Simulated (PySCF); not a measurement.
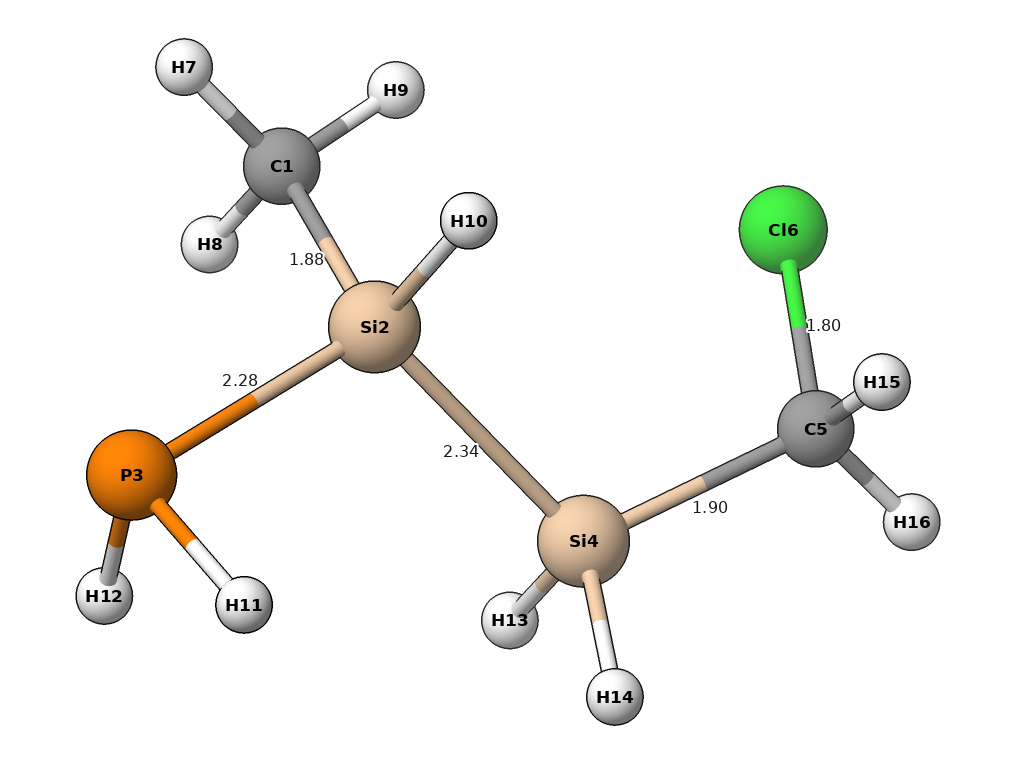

Bond lengths are marked in Å; every bond is drawn as one stick. The geometry was computed by an optimisation with PBE0-D3(BJ)/def2-SVP. No frequency run is at hand to confirm it as a minimum.

Which of the marked bonds are single, double, triple or aromatic?

Answer. C1–Si2 single; Si2–P3 single; Si2–Si4 single; Si4–C5 single; C5–Cl6 single.

Write the SMILES.

Answer. C[Si@@H](P)[SiH2]CCl

The PBE0-D3(BJ)/def2-SVP geometry optimisation behind this (16 atoms in its input) took 74 s of wall time on one thread (processor not recorded).
